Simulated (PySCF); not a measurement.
# Run report: C5H6N2O, spin–spin coupling calculation

System: C5H6N2O, SMILES C=CNC(=O)CC#N.
Method: WP04/3-21G indirect spin-spin coupling, non-relativistic, gas phase (PySCF 2.14.0).

The geometry comes from this level: GFN2-xTB. It belongs to a series of runs on one base structure; here: WP04/3-21G; conv 1e-07. Figures and captions count atoms from 1; the log counts them from 0 in places.

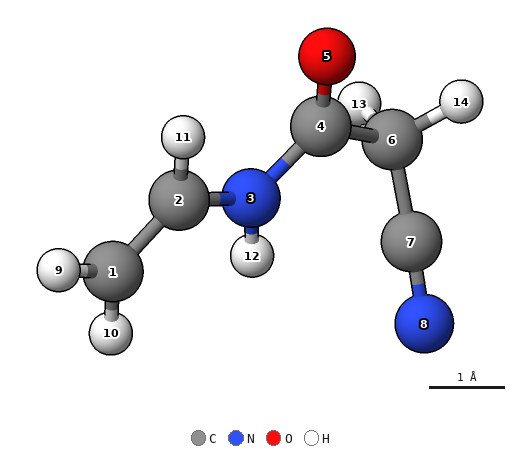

*The structure as given in the input (ball-and-stick view, seen at a tilt; atoms are numbered from 1 in the order of the input).*

**Results in brief**

| quantity | value |
| --- | --- |
| outcome | converged |
| total energy | −385.276474 hartree |
| HOMO | −8.01 eV |
| LUMO | −2.55 eV |
| dipole moment | 1.79 D |
| hardware | 1 CPU thread, shared host |
| wall time | 17 s |
| peak memory | 0.55 GiB |

**Notes**

Settings chosen away from the usual ones: WP04/3-21G; conv 1e-07.

**Input**
```
{"job": {"kind": "j", "xc": "WP04", "basis": "3-21G", "scf": {"conv": 1e-07}}, "charge": 0, "multiplicity": 1}
C     -2.062624    -0.121568     1.605725
C     -1.510994     0.430933     0.538406
N     -0.325550    -0.022301    -0.030017
C      0.261878     0.573476    -1.098091
O     -0.189012     1.530203    -1.678285
C      1.565348    -0.107353    -1.552792
C      2.310926    -0.668608    -0.462716
N      2.870946    -1.115832     0.428880
H     -2.980391     0.257614     2.012305
H     -1.616415    -0.964017     2.106994
H     -1.934584     1.277499     0.018652
H      0.132632    -0.802649     0.422986
H      1.304589    -0.901191    -2.260267
H      2.172573     0.633322    -2.078925
```

The first line tells a small driver script what to run in PySCF; the rest is the geometry in Å.

Launched with:
```bash
OMP_NUM_THREADS=1 python <driver script> task.json out
```

**Log**
```
final grid: 121464 points
cycle   1  E = -384.9796648194  dE =  1.259e+00  |g| = 1.208e+00  |ddm| = 4.172e+00
cycle   2  E = -383.3373652394  dE =  1.642e+00  |g| = 2.966e+00  |ddm| = 5.195e+00
cycle   3  E = -385.2438433675  dE = -1.906e+00  |g| = 3.623e-01  |ddm| = 4.449e+00
cycle   4  E = -385.2694330070  dE = -2.559e-02  |g| = 1.777e-01  |ddm| = 5.457e-01
cycle   5  E = -385.2752564026  dE = -5.823e-03  |g| = 7.209e-02  |ddm| = 1.961e-01
cycle   6  E = -385.2762133709  dE = -9.570e-04  |g| = 3.503e-02  |ddm| = 8.171e-02
cycle   7  E = -385.2764638995  dE = -2.505e-04  |g| = 6.392e-03  |ddm| = 2.914e-02
cycle   8  E = -385.2764723958  dE = -8.496e-06  |g| = 2.506e-03  |ddm| = 6.957e-03
cycle   9  E = -385.2764737720  dE = -1.376e-06  |g| = 8.144e-04  |ddm| = 2.653e-03
cycle  10  E = -385.2764739126  dE = -1.406e-07  |g| = 2.468e-04  |ddm| = 1.202e-03
cycle  11  E = -385.2764739271  dE = -1.448e-08  |g| = 5.155e-05  |ddm| = 3.671e-04
converged SCF energy = -385.2764739271

Indirect spin-spin couplings (Hz)
  i      j    bonds     total        FC       PSO       DSO        SD
  0 C    1 C    1     64.107    70.430    -6.505     0.182         -
  0 C    2 N    2     -0.174    -0.155     0.162     0.011    -0.193
  0 C    3 C    3      2.714     2.476     0.317    -0.079         -
  0 C    4 O    4     -0.555    -0.671     0.078     0.038         -
  0 C    5 C    4     -0.300    -0.285     0.041    -0.055         -
  0 C    8 H    1    131.379   130.055     0.656     0.668         -
  0 C    9 H    1    124.596   123.131     0.746     0.719         -
  0 C   10 H    2     -4.485    -3.054    -0.905    -0.525         -
  0 C   11 H    3      0.967     1.387    -0.440     0.020         -
  0 C   12 H    5      0.491     0.623     0.064    -0.196         -
  1 C    2 N    1    -13.657   -14.800     1.291    -0.121    -0.028
  1 C    3 C    2     -0.685    -0.530    -0.156     0.001         -
  1 C    4 O    3     -0.040    -0.169     0.136    -0.006         -
  1 C    5 C    3      1.089     1.125     0.033    -0.069         -
  1 C    8 H    2     -3.047    -1.398    -1.196    -0.453         -
  1 C    9 H    2     -8.749    -7.048    -1.247    -0.454         -
  1 C   10 H    1    137.321   135.983     0.281     1.057         -
  1 C   11 H    2      0.111     0.949    -0.455    -0.383         -
  1 C   12 H    4     -0.849    -0.665     0.062    -0.246         -
  1 C   13 H    4      0.349     0.576     0.099    -0.326         -
  2 N    3 C    1    -13.886   -16.052     2.363    -0.150    -0.047
  2 N    4 O    2     -0.266     1.381    -2.259    -0.011     0.623
  2 N    5 C    2     -7.080    -7.232     0.147    -0.015     0.020
  2 N    6 C    3      0.241     0.254     0.029    -0.034    -0.007
  2 N    8 H    3     -5.008    -5.154    -0.016     0.190    -0.028
  2 N    9 H    3     -2.588    -2.710     0.125    -0.030     0.027
  2 N   10 H    2     -0.950    -1.157     0.137     0.046     0.023
  2 N   11 H    1    -67.718   -65.389    -1.872    -0.574     0.117
  2 N   12 H    3      0.102     0.045     0.017     0.024     0.017
  2 N   13 H    3     -0.872    -0.978    -0.047     0.161    -0.008
  3 C    4 O    1     23.826    13.952    10.031    -0.157         -
  3 C    5 C    1     41.716    41.979    -0.587     0.324         -
  3 C    6 C    2     -3.692    -3.736    -0.051     0.094         -
  3 C    7 N    3     -1.009    -0.991     0.008     0.016    -0.043
  3 C    8 H    4      0.410     0.598     0.114    -0.302         -
  3 C    9 H    4     -0.460    -0.332     0.106    -0.234         -
  3 C   10 H    3      1.401     1.672    -0.401     0.130         -
  3 C   11 H    2      2.145     3.273    -0.854    -0.274         -
  3 C   12 H    2     -6.542    -6.760     0.024     0.195         -
  3 C   13 H    2     -6.504    -6.536    -0.116     0.147         -
  4 O    5 C    2     -1.592    -2.408     0.801     0.016         -
  4 O    6 C    3     -0.755    -0.785    -0.005     0.034         -
  4 O    8 H    5      0.438     0.312     0.014     0.113         -
  4 O    9 H    5      0.417     0.202     0.056     0.159         -
  4 O   11 H    3      1.962     0.330     1.225     0.407         -
  4 O   12 H    3     -0.445    -0.721     0.140     0.135         -
  4 O   13 H    3     -0.062    -0.418     0.377    -0.020         -
  5 C    6 C    1     47.538    48.555    -1.296     0.279         -
  5 C    7 N    2      3.611     3.239     0.368     0.062    -0.057
  5 C    8 H    5      0.534     0.678     0.099    -0.243         -
  5 C    9 H    5      0.281     0.350     0.059    -0.129         -
  5 C   10 H    4     -0.488    -0.337     0.125    -0.276         -
  5 C   11 H    3     -0.007    -0.139    -0.073     0.204         -
  5 C   12 H    1    119.640   117.709     0.950     0.981         -
  5 C   13 H    1    124.831   123.019     0.848     0.964         -
  6 C    7 N    1    -10.243    -6.431     0.706    -0.036    -4.482
  6 C    8 H    6     -0.174    -0.049     0.048    -0.173         -
  6 C   11 H    4      0.405    -0.014    -0.272     0.691         -
  6 C   12 H    2     -9.500    -9.471    -0.035     0.006         -
  6 C   13 H    2     -8.977    -8.936    -0.034    -0.007         -
  7 N   12 H    3     -1.952    -2.079    -0.122     0.190     0.058
  7 N   13 H    3     -1.852    -2.005    -0.112     0.193     0.072
  8 H    9 H    2     -7.806    -5.934     1.589    -3.461         -
  8 H   10 H    3      8.027     8.704    -0.070    -0.607         -
  8 H   11 H    4     -1.639    -0.330     0.438    -1.746         -
  8 H   12 H    6     -0.923    -0.363     0.305    -0.865         -
  8 H   13 H    6     -0.646    -0.030     0.364    -0.979         -
  9 H   10 H    3     11.414    13.964     0.645    -3.196         -
  9 H   11 H    4      1.085     0.035    -0.802     1.852         -
  9 H   12 H    6     -0.631    -0.325     0.160    -0.466         -
  9 H   13 H    6     -0.631    -0.069     0.343    -0.905         -
 10 H   11 H    3      6.681     9.146     1.077    -3.542         -
 10 H   12 H    5     -0.397     0.217     0.394    -1.008         -
 10 H   13 H    5     -0.637    -0.002     0.436    -1.071         -
 11 H   12 H    4     -0.251    -0.298    -0.033     0.080         -
 11 H   13 H    4     -0.725     0.271     0.675    -1.671         -
 12 H   13 H    2    -20.392   -19.556     1.139    -1.975         -
```

Hardware: one thread of Arm Neoverse N1. The machine was shared with other jobs.
